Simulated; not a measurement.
# Counting the atoms in a cell of SnO

SnO (space group Pm3̄m, No. 221), with a = 3.081 Å. The picture shows the structure after relaxing cell and atoms with PBEsol.

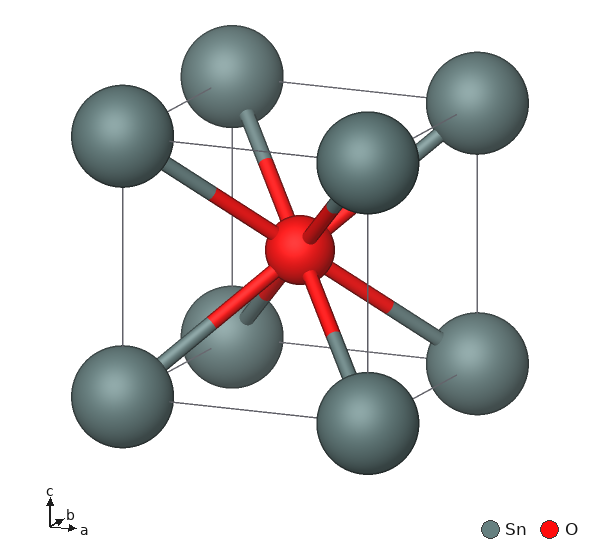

An atom on a face belongs half to this cell, one on an edge a quarter and one at a corner an eighth, since the neighbouring cells share it. That gives:

```
element        place  drawn  share of each  atoms
     Sn  at a corner      8            1/8      1
      O       inside      1              1      1
```

So the cell holds 1 Sn and 1 O, which is one formula unit of SnO.

Its volume is 29.24 Å³ and the atoms in it weigh 134.71 u, so the density is 134.71 × 1.6605 / 29.24 = 7.65 g/cm³.

The structure was constructed for the calculation and doesn't come from an experiment.

The run (cell relaxation, PBEsol, SnO, 2 atoms, k-mesh 14×14×14, cutoff 420 eV) took 6 s on 2 threads of Arm Neoverse V2, shared host.
